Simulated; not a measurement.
# Dielectric response of Li2Se (110) films, part 2 of 4

Aim: the electronic and static ε of antifluorite Li2Se (110) from films of several thicknesses in a field.

Plane-wave DFT, PBEsol, built-in PAW.

So far. Step 2 (Relaxing the slab, 12 atoms, units 4): The gap is 3.16 eV, with the valence edge 5.27 eV and the conduction edge 2.11 eV under the upper vacuum level.

### Step 3. Single point, 12 atoms, units 4, field 0.05 V/Å

A sawtooth potential applies the field, turning back in the middle of the vacuum. With the dipole correction the typed value is the field outside the slab. The induced dipole is small, so the SCF threshold is tight.

input.yaml reads:

```yaml
crystal:
  lattice:
    - [4.24264069, 0.0, 0.0]
    - [0.0, 6.0, 0.0]
    - [0.0, 0.0, 24.3639610307]
  atoms:
    - { symbol: Se, position: [0.5, 0.5, 0.3729044507] }
    - { symbol: Li, position: [0.0, 0.7220523134, 0.3769613437] }
    - { symbol: Li, position: [0.0, 0.2779476866, 0.3769613437] }
    - { symbol: Se, position: [0.0, 0.0, 0.4548410481] }
    - { symbol: Li, position: [0.5, 0.2517169842, 0.457243368] }
    - { symbol: Li, position: [0.5, 0.7482830158, 0.457243368] }
    - { symbol: Se, position: [0.5, 0.5, 0.5451589513] }
    - { symbol: Li, position: [0.0, 0.7517169832, 0.5427566332] }
    - { symbol: Li, position: [0.0, 0.2482830168, 0.5427566332] }
    - { symbol: Se, position: [0.0, 0.0, 0.6270955509] }
    - { symbol: Li, position: [0.5, 0.2220523101, 0.6230386545] }
    - { symbol: Li, position: [0.5, 0.7779476899, 0.6230386545] }
kpoints:
  mp_grid: { grid: [6, 6, 1] }
hamiltonian:
  xc: pbesol
scf:
  occupations: { method: fixed }
  convergence: { dr2_threshold: 1.0e-10 }
efield:
  axis: 3
  dipole_correction: true
  ramp_position: 0.97
  ramp_width: 0.06
  amplitude: 0.05
output:
  write_potential: true
  write_density: true
  volumetric_format: npy
```

Launch:

```bash
$ dft run input.yaml --threads 4 --pin off --max-ram 12288MiB --backend cpu --events-out ev --progress --plain --runs-dir out
```

Numbers of over 12 decimals in the logs are rounded to 6 here.

Log:

```text
[...]
Crystal: 12 atoms, lattice volume = 620.205 Å³
Basis set: ecut = 420 eV, 12083 PW (Γ)
Bands: 56, of which v1, the nominal top of the filled ones, is band 44 counted from 1 (43 counted from 0)
Symmetry: 4 space group operations
k-points: 16 of 36
[...]
SCF iter   1: F=—  HF=-23336.762726 eV  |F-HF|=—  |Δ(HF+E_count)|=         —  Δρ=1.80e-2  dr2=6.80e0  ethr=3.10e-3  p=0.063 e·Å  D=1.84e-2 V/Å  ΔV_dip=-0.45 eV  dr2_dipole=3.81e-4  V_vac-E_F(+/−)=9.70/9.04 eV  ⟨swp⟩=5.6  Hψ=3034  notcnv=0  defer=155
[...]
SCF iter  13: F=-23334.373517 eV  HF=-23334.373517 eV  |F-HF|=4.00e-11  |Δ(HF+E_count)|=  3.06e-10  Δρ=2.95e-8  dr2=6.01e-12  ethr=1.00e-12  p=0.051 e·Å  D=1.48e-2 V/Å  ΔV_dip=-0.36 eV  dr2_dipole=1.06e-18  V_vac-E_F(+/−)=5.63/4.88 eV  ⟨swp⟩=2.5  Hψ=1686  notcnv=0
[...]
SCF 1 converged in 13 iterations: F = -23334.373517 eV  dr2 = 6.01e-12
[...]
SCF converged after 13 iterations
[...]
Free energy (F): -23334.373517 eV
[...]
Internal energy: -23334.373517 eV  (E = F + TS)
E sigma→0 (E₀):  -23334.373517 eV
Fermi energy:    -2.259960 eV
Dipole field:    D = 0.014777 V/Å  (p = 0.050649 e·Å, saw-weighted, corrected)
Work function:   not extracted (applied field tilts the vacuum); planar V_es + V_field profile in the machine report
[...]
--- Band table (eV; the first three rows and the last of 16) ---
  k-point 0: bands = [... 40 lower, -2.6625, -2.4876, -2.3142, -2.2600, 0.8977, 1.1298, 1.6840, 2.3551, ... 8 higher]
  k-point 1: bands = [... 40 lower, -2.5267, -2.4689, -2.4154, -2.3710, 1.1634, 1.2377, 1.7718, 2.3438, ... 8 higher]
  k-point 2: bands = [... 40 lower, -2.6669, -2.6169, -2.5277, -2.4017, 1.5183, 1.6480, 2.0690, 2.3750, ... 8 higher]
  k-point 15: bands = [... 40 lower, -2.8148, -2.7761, -2.5293, -2.4682, 2.5076, 2.5961, 2.7533, 2.8110, ... 8 higher]
```

Wall time 21 s (4 threads of Arm Neoverse V1, shared host); peak memory 1.4 GiB.

In the SCF lines HF is the Harris–Foulkes energy and dr2 the Hartree energy of the density residual, in eV; the loop may stop once dr2 is under the threshold and the program's other checks hold. Hψ counts applications of the Hamiltonian.

This step gave:

- gap on the k-mesh: 3.158 eV
- dipole along the normal: 0.05065 e·Å

The dipole is 0.0506 e·Å, and the gap on the mesh 3.158 eV.

### Step 4. Atoms held, 12 atoms, units 4, field -0.05 V/Å

input.yaml: that of step 3 with these lines changed.

```diff
@@ -30,3 +30,3 @@
   ramp_width: 0.06
-  amplitude: 0.05
+  amplitude: -0.05
 output:
```

Log:

```text
[...]
Crystal: 12 atoms, lattice volume = 620.205 Å³
Basis set: ecut = 420 eV, 12083 PW (Γ)
Bands: 56, of which v1, the nominal top of the filled ones, is band 44 counted from 1 (43 counted from 0)
Symmetry: 4 space group operations
k-points: 16 of 36
[...]
k-point 0: bands = [... 40 lower, -2.6625, -2.4876, -2.3142, -2.2600, 0.8977, 1.1298, 1.6840, 2.3551, ... 8 higher]
  k-point 1: bands = [... 40 lower, -2.5267, -2.4689, -2.4154, -2.3710, 1.1634, 1.2377, 1.7718, 2.3437, ... 8 higher]
  k-point 2: bands = [... 40 lower, -2.6669, -2.6169, -2.5277, -2.4017, 1.5184, 1.6480, 2.0690, 2.3750, ... 8 higher]
  k-point 15: bands = [... 40 lower, -2.8148, -2.7761, -2.5293, -2.4682, 2.5076, 2.5961, 2.7533, 2.8110, ... 8 higher]
[key lines of the parts left out:]
SCF converged after 13 iterations
Free energy (F): -23334.373516 eV
Fermi energy:    -2.259963 eV
Dipole field:    D = -0.014776 V/Å  (p = -0.050644 e·Å, saw-weighted, corrected)
```

Run time: 21 s. Hardware: 4 threads; peak memory 1.4 GiB.

The dipole is -0.0506 e·Å, and the gap on the mesh 3.158 eV.

### Step 5. Response with the atoms held, 12 atoms, units 4

This step: plane-wave DFT, PBEsol, built-in PAW; response to a field along the normal, atoms held.

The two fields give this film's response with the atoms held: the electronic part.

Numbers from this step:

| Item | Value |
| --- | --- |
| equivalent conductor thickness p/(ε₀AE) | 7.200 Å |
| distance between the outer atoms | 6.193 Å |
| thickness | 8.485 Å |

Local field over the applied field, running mean. From the potentials at -0.05 and 0.05 V/Å; running mean over 2.121 Å, taken twice. Local field over applied field against z:

| z (Å) | local field over applied field |
| --- | --- |
| 6 | 0.946 |
| 8 | 0.523 |
| 10 | 0.182 |
| 12 | 0.241 |
| 14 | 0.185 |
| 16 | 0.420 |
| 18 | 0.906 |
| 20 | 0.997 |

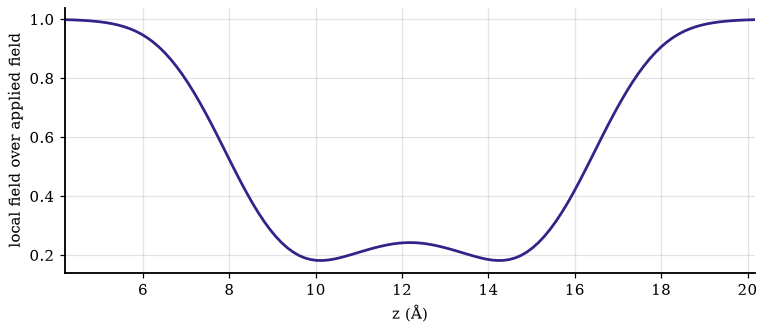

Local field over applied field, plotted against z.

The induced electron density oscillates, so the rows of the table below give means over windows of 2 Å about each position, cut where the curve ends. Its maxima inside the range that stand out by 2 % of the span (Å: e/Å³ per V/Å): 8.0: 0.00273, 11.8: 2.1e-4, 13.9: 0.00111. Its minima: 10.4: -0.00111, 12.6: -2.1e-4, 16.4: -0.00273.

Electrons, planar mean, per unit field. The induced electron density by z; means over each step:

| z (Å) | induced electron density (e/Å³ per V/Å) |
| --- | --- |
| 6 | 3.3e-4 |
| 8 | 0.00189 |
| 10 | -1.3e-4 |
| 12 | -4.3e-5 |
| 14 | 3.1e-4 |
| 16 | -0.00175 |
| 18 | -5.9e-4 |
| 20 | -2.2e-5 |

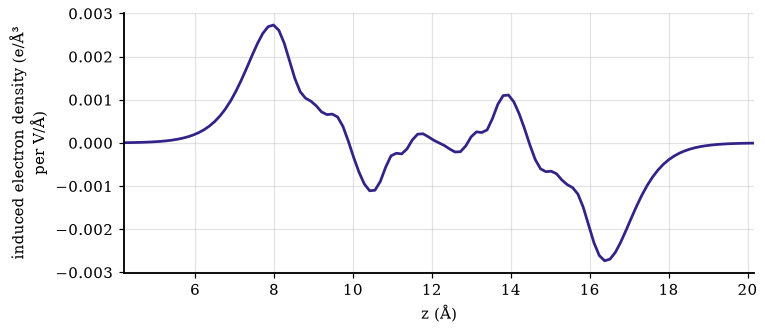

Induced electron density, plotted against z.

By hand: between -0.05 and 0.05 V/Å the dipole changes by 0.1013 e·Å, a slope of 1.013 e·Å²/V. A perfect conductor of thickness t has p = ε₀AEt, so t = 180.95 × 1.013 / 25.456 = 7.20 Å (e/ε₀ = 180.95 V·Å, A in Å²).

The induced dipole is that of a conductor 7.20 Å thick.

### Step 6. Field on, atoms free, 12 atoms, field 0.05 V/Å

This step: plane-wave DFT, PBEsol, built-in PAW.

Now the atoms may follow the field. A weak field makes forces of meV/Å to tens of meV/Å, so the force tolerance is set well below the usual one.

input.yaml: that of step 4 with these lines changed.

```diff
@@ -30,3 +30,6 @@
   ramp_width: 0.06
-  amplitude: -0.05
+  amplitude: 0.05
+relax:
+  f_tol: 0.0006
+  max_steps: 70
 output:
```

Log:

```text
[...]
Crystal: 12 atoms, lattice volume = 620.205 Å³
Basis set: ecut = 420 eV, 12083 PW (Γ), exchange–correlation on 60×90×360 points (8 copies of the dense FFT grid, shifted against one another)
Bands: 56, of which v1, the nominal top of the filled ones, is band 44 counted from 1 (43 counted from 0)
Symmetry: 4 space group operations
k-points: 16 of 36
[...]
SCF iter   1: F=—  HF=-23336.762415 eV  |F-HF|=—  |Δ(HF+E_count)|=         —  Δρ=1.80e-2  dr2=6.81e0  ethr=3.10e-3  p=0.063 e·Å  D=1.84e-2 V/Å  ΔV_dip=-0.45 eV  dr2_dipole=3.84e-4  V_vac-E_F(+/−)=9.70/9.04 eV  ⟨swp⟩=5.8  Hψ=3011  notcnv=0  defer=156
[...]
SCF iter  13: F=-23334.373501 eV  HF=-23334.373501 eV  |F-HF|=5.09e-11  |Δ(HF+E_count)|=  2.87e-10  Δρ=2.93e-8  dr2=5.78e-12  ethr=1.00e-12  p=0.051 e·Å  D=1.48e-2 V/Å  ΔV_dip=-0.36 eV  dr2_dipole=1.12e-15  V_vac-E_F(+/−)=5.63/4.88 eV  ⟨swp⟩=6.1  Hψ=3537  notcnv=0
SCF 1 converged in 13 iterations: F = -23334.373501 eV  dr2 = 5.78e-12
[...]
relax step   1: F+E_penalty+E_count = -23334.37350093 eV  Δ(F+E_penalty+E_count) = +0.000e0 eV  max|allowed force component| = 2.211e-2 eV/Å  Δτ_max = 0.0000 Å  (13 SCF iters, accepted)
[...]
SCF iter   8: F=-23334.373671 eV  HF=-23334.373671 eV  |F-HF|=6.55e-11  |Δ(HF+E_count)|=   1.35e-9  Δρ=5.44e-8  dr2=1.26e-11  ethr=1.00e-12  p=0.060 e·Å  D=1.76e-2 V/Å  ΔV_dip=-0.43 eV  dr2_dipole=5.91e-13  V_vac-E_F(+/−)=5.60/4.91 eV  ⟨swp⟩=7.0  Hψ=3928  notcnv=0
SCF 2 converged in 8 iterations: F = -23334.373671 eV  dr2 = 1.26e-11
[...]
relax step   2: F+E_penalty+E_count = -23334.37367072 eV  Δ(F+E_penalty+E_count) = -1.698e-4 eV  max|allowed force component| = 6.272e-3 eV/Å  Δτ_max = 0.0059 Å  (8 SCF iters, accepted)
SCF iter   1: F=—  HF=-23334.373660 eV  |F-HF|=—  |Δ(HF+E_count)|=         —  Δρ=2.14e-5  dr2=1.67e-5  ethr=4.88e-7  p=0.060 e·Å  D=1.76e-2 V/Å  ΔV_dip=-0.43 eV  dr2_dipole=8.44e-6  V_vac-E_F(+/−)=5.60/4.91 eV  ⟨swp⟩=2.3  Hψ=1403  notcnv=0  defer=160
[...]
SCF iter   7: F=-23334.373692 eV  HF=-23334.373692 eV  |F-HF|=8.37e-11  |Δ(HF+E_count)|=  8.40e-10  Δρ=5.82e-8  dr2=2.72e-11  ethr=1.00e-12  p=0.058 e·Å  D=1.70e-2 V/Å  ΔV_dip=-0.41 eV  dr2_dipole=1.68e-12  V_vac-E_F(+/−)=5.60/4.91 eV  ⟨swp⟩=6.8  Hψ=3625  notcnv=0
SCF 3 converged in 7 iterations: F = -23334.373692 eV  dr2 = 2.72e-11
relax step   3: F+E_penalty+E_count = -23334.37369156 eV  Δ(F+E_penalty+E_count) = -2.084e-5 eV  max|allowed force component| = 1.528e-3 eV/Å  Δτ_max = 0.0016 Å  (7 SCF iters, accepted)
SCF iter   1: F=—  HF=-23334.373658 eV  |F-HF|=—  |Δ(HF+E_count)|=         —  Δρ=4.68e-6  dr2=3.27e-7  ethr=1.03e-8  p=0.058 e·Å  D=1.70e-2 V/Å  ΔV_dip=-0.41 eV  dr2_dipole=1.02e-7  V_vac-E_F(+/−)=5.60/4.91 eV  ⟨swp⟩=2.0  Hψ=1401  notcnv=0  defer=122
[...]
SCF iter   5: F=-23334.373693 eV  HF=-23334.373693 eV  |F-HF|=3.57e-10  |Δ(HF+E_count)|=   1.75e-9  Δρ=9.98e-8  dr2=5.92e-11  ethr=1.00e-12  p=0.058 e·Å  D=1.70e-2 V/Å  ΔV_dip=-0.41 eV  dr2_dipole=6.00e-14  V_vac-E_F(+/−)=5.60/4.91 eV  ⟨swp⟩=5.0  Hψ=4005  notcnv=0
SCF 4 converged in 5 iterations: F = -23334.373693 eV  dr2 = 5.92e-11
relax step   4: F+E_penalty+E_count = -23334.37369294 eV  Δ(F+E_penalty+E_count) = -1.378e-6 eV  max|allowed force component| = 3.310e-4 eV/Å  Δτ_max = 0.0004 Å  (5 SCF iters, accepted)
NSCF: frozen V_eff on 16 k-points
the search or the solves at the SCF's close may have found levels that the self-consistency loop had missed (the run counts none). By its estimate they hold under 1e-12 electrons; where the run keeps them, the occupations were computed again with them
the band table was solved once a step of the walk had ended and its energy, with any forces and stress, was formed, with the checks that follow a solve (5773 applications of the Hamiltonian). They found nothing against the state; the energy, forces and stress were not computed again (output.eigenvalues in the input reference)
[...]
SCF converged after 5 iterations
[...]
Free energy (F): -23334.373693 eV
[...]
Internal energy: -23334.373693 eV  (E = F + TS)
E sigma→0 (E₀):  -23334.373693 eV
Fermi energy:    -2.260776 eV
Dipole field:    D = 0.016980 V/Å  (p = 0.058197 e·Å, saw-weighted, corrected)
Work function:   not extracted (applied field tilts the vacuum); planar V_es + V_field profile in the machine report
[...]
--- Forces (eV/Å), atoms counted from 1 ---
  atom   1  Se     0.00000000     0.00000000    -0.00019121
  atom   2  Li    -0.00000000     0.00015534     0.00013120
  atom   3  Li     0.00000000    -0.00015534     0.00013120
  atom   4  Se     0.00000000    -0.00000000    -0.00033096
  atom   5  Li    -0.00000000    -0.00027859     0.00011643
  atom   6  Li     0.00000000     0.00027859     0.00011643
  atom   7  Se     0.00000000     0.00000000    -0.00030149
  atom   8  Li    -0.00000000     0.00024098     0.00011880
  atom   9  Li     0.00000000    -0.00024098     0.00011880
  atom  10  Se     0.00000000    -0.00000000    -0.00021971
  atom  11  Li    -0.00000000    -0.00011234     0.00015539
  atom  12  Li     0.00000000     0.00011234     0.00015539
  max |Σ_I F_I| component: 2.77e-7 eV/Å
--- Band table (eV; the first three rows and the last of 16) ---
  k-point 0: bands = [... 40 lower, -2.6631, -2.4857, -2.3144, -2.2608, 0.9006, 1.1297, 1.6840, 2.3559, ... 8 higher]
  k-point 1: bands = [... 40 lower, -2.5242, -2.4680, -2.4165, -2.3725, 1.1713, 1.2331, 1.7710, 2.3447, ... 8 higher]
  k-point 2: bands = [... 40 lower, -2.6580, -2.6252, -2.5294, -2.4017, 1.5259, 1.6444, 2.0670, 2.3763, ... 8 higher]
  k-point 15: bands = [... 40 lower, -2.8033, -2.7871, -2.5163, -2.4800, 2.5266, 2.5779, 2.7633, 2.8044, ... 8 higher]
--- Relaxed structure (4 steps of the walk, 4 accepted, 0 SCFs on fresh bases) ---
  F+E_penalty+E_count = -23334.37369294 eV   max|allowed force component| = 3.310e-4 eV/Å
  atoms:
    - { symbol: Se, position: [0.500000, 0.5, 0.372743] }
    - { symbol: Li, position: [0, 0.722027, 0.377055] }
    - { symbol: Li, position: [0, 0.277973, 0.377055] }
    - { symbol: Se, position: [0, 0, 0.454753] }
    - { symbol: Li, position: [0.500000, 0.251718, 0.457257] }
    - { symbol: Li, position: [0.500000, 0.748282, 0.457257] }
    - { symbol: Se, position: [0.500000, 0.5, 0.545085] }
    - { symbol: Li, position: [0, 0.751638, 0.542776] }
    - { symbol: Li, position: [0, 0.248362, 0.542776] }
    - { symbol: Se, position: [0, 0, 0.626918] }
    - { symbol: Li, position: [0.500000, 0.222123, 0.623163] }
    - { symbol: Li, position: [0.500000, 0.777877, 0.623163] }
```

Wall time 47 s (4 threads); peak memory 1.2 GiB.

Hardly anything moved in the relaxation; the energy changed by under 0.2 meV an atom.

Numbers from this step:

```yaml
gap_on_the_k_mesh: 3.161 eV
dipole_along_the_normal: 0.05820 e·Å
```

The relaxation took 4 steps and lowered the energy by 1.9e-4 eV; the largest force on the free atoms ends at 3.3e-4 eV/Å.

The dipole is 0.0582 e·Å, and the gap on the mesh 3.161 eV.

### Step 7. Relaxing in the field, 12 atoms, field -0.05 V/Å

The opposite sign, again from the field-free geometry; the difference of the two cancels what relaxes without a field.

input.yaml: that of step 6 with these lines changed.

```diff
@@ -30,3 +30,3 @@
   ramp_width: 0.06
-  amplitude: 0.05
+  amplitude: -0.05
 relax:
```

Log:

```text
[...]
Crystal: 12 atoms, lattice volume = 620.205 Å³
Basis set: ecut = 420 eV, 12083 PW (Γ), exchange–correlation on 60×90×360 points (8 copies of the dense FFT grid, shifted against one another)
Bands: 56, of which v1, the nominal top of the filled ones, is band 44 counted from 1 (43 counted from 0)
Symmetry: 4 space group operations
k-points: 16 of 36
[...]
- { symbol: Li, position: [0.500000, 0.251638, 0.457224] }
    - { symbol: Li, position: [0.500000, 0.748362, 0.457224] }
    - { symbol: Se, position: [0.500000, 0.5, 0.545247] }
    - { symbol: Li, position: [0, 0.751718, 0.542743] }
    - { symbol: Li, position: [0, 0.248282, 0.542743] }
    - { symbol: Se, position: [0, 0, 0.627257] }
    - { symbol: Li, position: [0.500000, 0.222027, 0.622945] }
    - { symbol: Li, position: [0.500000, 0.777973, 0.622945] }
[key lines of the parts left out:]
SCF converged after 5 iterations
Free energy (F): -23334.373693 eV
Fermi energy:    -2.260776 eV
Dipole field:    D = -0.016979 V/Å  (p = -0.058196 e·Å, saw-weighted, corrected)
```

The job ended after 47 s (4 threads; peak memory 1.2 GiB).

No atom moved by 0.005 Å in the relaxation.

The relaxation took 4 steps and lowered the energy by 1.9e-4 eV; the largest force on the free atoms ends at 3.3e-4 eV/Å.

The dipole is -0.0582 e·Å, and the gap on the mesh 3.161 eV.

### Step 8. Response with the atoms relaxed, 12 atoms, units 4

This step: plane-wave DFT, PBEsol, built-in PAW; response to a field along the normal, atoms relaxed.

The two relaxed runs give the static response.

Numbers from this step:

| Property | Result |
| --- | --- |
| equivalent conductor thickness p/(ε₀AE) | 8.274 Å |

Local field over the applied field, running mean. From the potentials at -0.05 and 0.05 V/Å; running mean over 2.121 Å, taken twice. Table of local field over applied field by z:

| z (Å) | local field over applied field |
| --- | --- |
| 5 | 0.990 |
| 6 | 0.927 |
| 7 | 0.747 |
| 8 | 0.431 |
| 9 | 0.143 |
| 10 | 0.0696 |
| 11 | 0.124 |
| 12 | 0.165 |
| 13 | 0.159 |
| 14 | 0.0715 |
| 15 | 0.0826 |
| 16 | 0.337 |
| 17 | 0.635 |
| 18 | 0.863 |
| 19 | 0.980 |
| 20 | 0.997 |

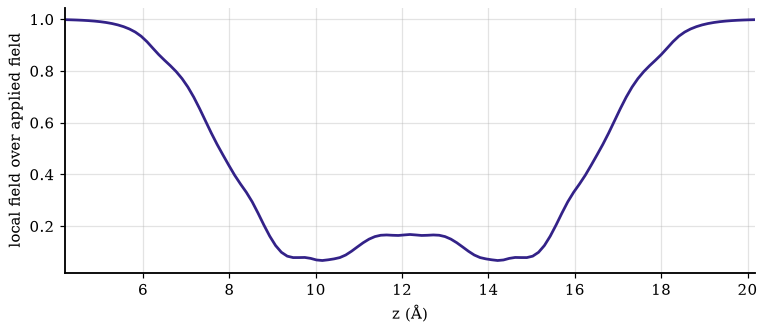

Local field over applied field against z.

The induced dipole is that of a conductor 8.27 Å thick.

### Step 9. Relaxing the slab, 18 atoms, units 6

This step: plane-wave DFT, PBEsol, built-in PAW.

System of this step: Li2Se (110), 6 units. The cell holds 18 atoms: 6 Se and 12 Li. Its edges and angles: a = 4.243 Å, b = 6.000 Å, c = 28.607 Å, α = 90.0°, β = 90.0°, γ = 90.0°. It derives from Li2Se (antifluorite Li2Se). Vacuum lies along c.

The next thickness, treated alike, so that differences show the interior and the faces cancel.

input.yaml reads:

```yaml
crystal:
  lattice:
    - [4.24264069, 0.0, 0.0]
    - [0.0, 6.0, 0.0]
    - [0.0, 0.0, 28.6066017178]
  atoms:
    - { symbol: Se, position: [0.5, 0.5, 0.3146126929] }
    - { symbol: Li, position: [0.0, 0.75, 0.3146126929] }
    - { symbol: Li, position: [0.0, 0.25, 0.3146126929] }
    - { symbol: Se, position: [0.0, 0.0, 0.3887676157] }
    - { symbol: Li, position: [0.5, 0.25, 0.3887676157] }
    - { symbol: Li, position: [0.5, 0.75, 0.3887676157] }
    - { symbol: Se, position: [0.5, 0.5, 0.4629225386] }
    - { symbol: Li, position: [0.0, 0.75, 0.4629225386] }
    - { symbol: Li, position: [0.0, 0.25, 0.4629225386] }
    - { symbol: Se, position: [0.0, 0.0, 0.5370774614] }
    - { symbol: Li, position: [0.5, 0.25, 0.5370774614] }
    - { symbol: Li, position: [0.5, 0.75, 0.5370774614] }
    - { symbol: Se, position: [0.5, 0.5, 0.6112323843] }
    - { symbol: Li, position: [0.0, 0.75, 0.6112323843] }
    - { symbol: Li, position: [0.0, 0.25, 0.6112323843] }
    - { symbol: Se, position: [0.0, 0.0, 0.6853873071] }
    - { symbol: Li, position: [0.5, 0.25, 0.6853873071] }
    - { symbol: Li, position: [0.5, 0.75, 0.6853873071] }
kpoints:
  mp_grid: { grid: [6, 6, 1] }
hamiltonian:
  xc: pbesol
scf:
  occupations: { method: fixed }
  convergence: { dr2_threshold: 1.0e-09 }
efield:
  axis: 3
  dipole_correction: true
  ramp_position: 0.97
  ramp_width: 0.06
relax:
  f_tol: 0.003
  max_steps: 100
output:
  eigenvalues: true
  write_potential: true
  write_density: true
  volumetric_format: npy
  elf: true
```

Log:

```text
[...]
Crystal: 18 atoms, lattice volume = 728.205 Å³
Basis set: ecut = 420 eV, 14213 PW (Γ), exchange–correlation on 60×90×384 points (8 copies of the dense FFT grid, shifted against one another)
Bands: 84, of which v1, the nominal top of the filled ones, is band 66 counted from 1 (65 counted from 0)
Symmetry: 4 space group operations
k-points: 16 of 36
[...]
- { symbol: Se, position: [0.500000, 0.5, 0.611168] }
    - { symbol: Li, position: [3.6436215667345893e-19, 0.752356, 0.609765] }
    - { symbol: Li, position: [7.343313451947657e-19, 0.247644, 0.609765] }
    - { symbol: Se, position: [1.3469460150509465e-18, -2.569960705150819e-19, 0.681789] }
    - { symbol: Li, position: [0.500000, 0.222011, 0.677900] }
    - { symbol: Li, position: [0.500000, 0.777989, 0.677900] }
[key lines of the parts left out:]
SCF converged after 7 iterations
Free energy (F): -35002.307899 eV
Fermi energy:    -1.437315 eV
Dipole field:    D = -0.000000 V/Å  (p = -0.000000 e·Å, saw-weighted, corrected)
Work function:   Φ+ = 5.2853 eV   Φ− = 5.2853 eV
```

The job ended after 3.2 min (4 threads; peak memory 1.9 GiB; 13 min of CPU time).

Relaxation path:

| step | energy less that of the first step (eV) | largest force component (eV/Å) |
| --- | --- | --- |
| 1 | 0.0000 | 0.6114 |
| 2 | -0.2846 | 0.1133 |
| 3 | -0.3145 | 0.0449 |
| 4 | -0.3184 | 0.0150 |
| 5 | -0.3185 | 0.0243 |
| 6 | -0.3187 | 0.0013 |

Forces are held to the 4 operations that the run works with; a distortion that breaks them can't arise in this run.

The atoms that moved most (Å):

| atom | dx | dy | dz | length |
| --- | --- | --- | --- | --- |
| Li18 | 0.000 | 0.168 | -0.214 | 0.272 |
| Li17 | 0.000 | -0.168 | -0.214 | 0.272 |
| Li3 | 0.000 | 0.168 | 0.214 | 0.272 |
| Li2 | 0.000 | -0.168 | 0.214 | 0.272 |
| Se16 | 0.000 | 0.000 | -0.103 | 0.103 |
| Se1 | 0.000 | 0.000 | 0.103 | 0.103 |
| Li15 | 0.000 | -0.014 | -0.042 | 0.044 |
| Li14 | 0.000 | 0.014 | -0.042 | 0.044 |

The relaxation took 6 steps and lowered the energy by 0.32 eV; the largest force on the free atoms ends at 0.0013 eV/Å.

The gap is 3.12 eV, with the valence edge 5.29 eV and the conduction edge 2.17 eV under the upper vacuum level.

(Part 2 of 4 ends here.)

[Logs are printed without paths, hosts, clocks, repeated set-up lines and the standing remarks that a program may print on its own settings, such as how far it seeks lower states.]

[Hosts, paths, dates, database ids (printed as entryN), source tags and the programs' standing remarks are cut or masked in the printed files.]

[Maps of the electrostatic potential energy from the program leave out the sawtooth potential of an applied field or a dipole correction, so their vacuum need not be flat; planar profiles and work functions include it.]
